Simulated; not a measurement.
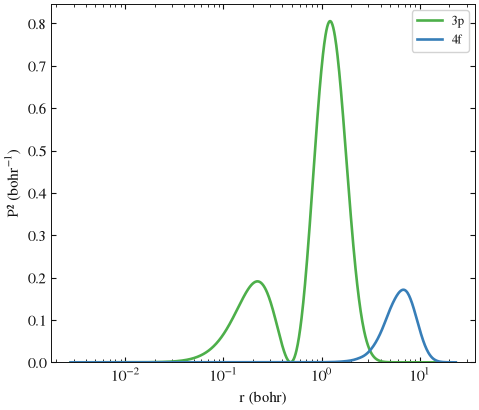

The Ar²⁺ ion in the configuration [Ne] 3s1.75 3p4 4f0.25. All numbers are computed, not measured: scalar-relativistic Kohn-Sham, SCAN, spin-unpolarised, spherical densities, finite nucleus (the in-house radial solver).

The plot shows the radial probability densities P² of 3p and 4f.

Question: Describe it and give its main numbers.

Answer: 3p: outer maximum at 1.22 bohr, ⟨r⟩ = 1.45 bohr, 1 node, eigenvalue −38.4 eV; 4f: outer maximum at 6.81 bohr, ⟨r⟩ = 7.37 bohr, 0 nodes, eigenvalue −4.77 eV.

Cost: the run behind this took 0.14 s (wall time) on one thread (processor not recorded).
